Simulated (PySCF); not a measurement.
# C7H10ClNSi: what the fields show

The calculation's input:

```
{"job": {"kind": "nmr", "xc": "PBE0", "basis": "pcSseg-1"}, "charge": 0, "multiplicity": 1}
C      0.009730     2.703964    -1.548274
N     -0.396526     1.539939    -1.728031
Si    -0.037764     0.011464    -1.007360
Cl     0.586176    -1.122868    -2.575839
C      1.268899    -0.040610     0.302405
C      2.115865    -0.058212     1.160164
C      3.131254    -0.091468     2.186469
C     -1.655766    -0.659968    -0.298854
C     -2.795505     0.013968    -0.359924
C     -1.575547    -2.013828     0.337213
H      0.759952     2.995262    -0.808047
H     -0.395686     3.505797    -2.160716
H      2.828524    -0.765674     2.987496
H      4.072182    -0.442643     1.763656
H      3.277955     0.906276     2.599737
H     -3.716460    -0.385268     0.039048
H     -2.855170     0.988149    -0.814798
H     -2.547003    -2.334835     0.707768
H     -0.868034    -1.994630     1.165502
H     -1.212224    -2.744137    -0.384589
```

Launched as:

```sh
OMP_NUM_THREADS=1 python probes_run.py task.json out
```

Geometry: GFN2-xTB.

These are results of PBE0/pcSseg-1, SCF density, gas phase, non-relativistic (PySCF 2.14.0), not measurements.

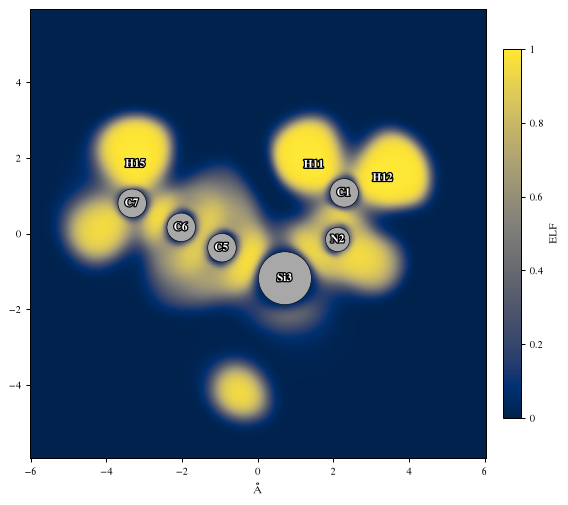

Figure 1. ELF on the plane of atoms N2, C1 and H12. Grey discs cover the atomic cores.

Interpret the plot.

Answer. Atoms in the plane: C, N, Si and H.
C–C (1.21 Å): the ELF peaks at about 0.85 between the atoms: a short, multiple covalent bond.
C–N (1.25 Å): the ELF peaks at about 0.90 between the atoms: a multiple bond.
Si–N (1.73 Å): the ELF peaks at about 0.90 between the atoms, as expected for a shared but strongly polarised pair.
C–Si (1.85 Å): the ELF peaks at about 0.95 between the atoms (a shared electron pair).
C–H (1.09 Å): the ELF climbs to about 1 towards the hydrogen, as it does in any bond to H: an ordinary covalent bond to hydrogen.
The ELF also peaks beside N2, away from the bonds: lone-pair regions.

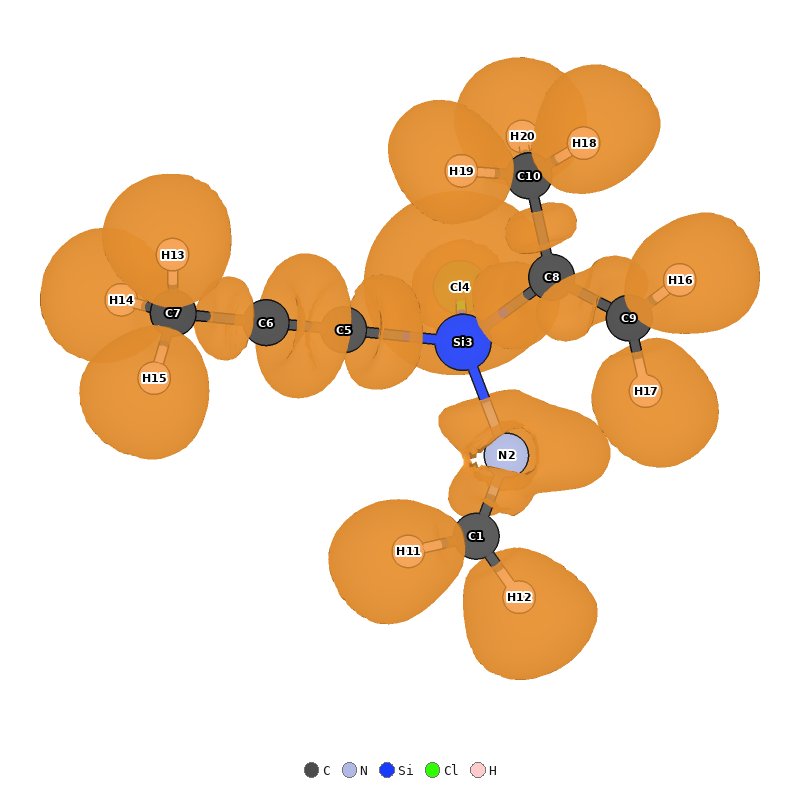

Figure 2. Isosurface of the ELF at 0.75 (orange), seen at a tilt. Only the valence region is drawn (cores and ρ < 0.01 e/Å³ removed).

Where are the electrons localised?

Answer. The surface consists of four regions between bonded C–C atoms (shared pairs), two regions between bonded C–Si atoms (shared pairs), ten regions around hydrogen nuclei, one region on Cl in which the atom's valence shell and bonds are merged and one region on N in which the atom's valence shell and bonds are merged.

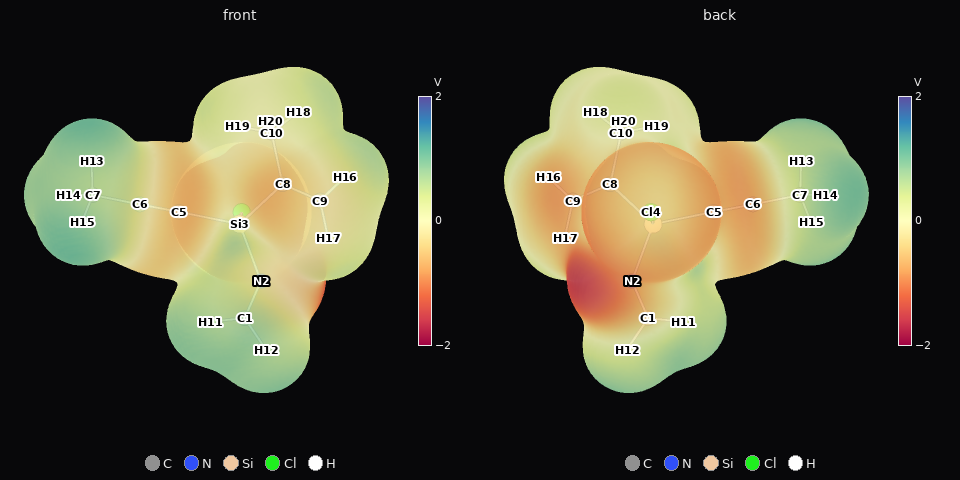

Figure 3. The electrostatic potential painted on the density surface at 0.002 e/bohr³, seen from the front and from behind; red is negative and blue positive.

Where is the surface potential most negative and most positive?

Answer. The most negative region (about −1.6 V, or −37 kcal/mol for a unit charge) lies over N2, the most positive (about +1.1 V, or +25 kcal/mol for a unit charge) over H13, H14 and H15. N2 is a likely acceptor of a hydrogen bond.

How polar is the molecule by this calculation?

Answer. Its dipole moment is 3.80 D.

The PBE0/pcSseg-1 NMR shielding run behind this (20 atoms in its input) took 2.1 min on one thread of Arm Neoverse N1, with a peak memory of 1 GiB. The host was shared with other jobs, which can slow a run.
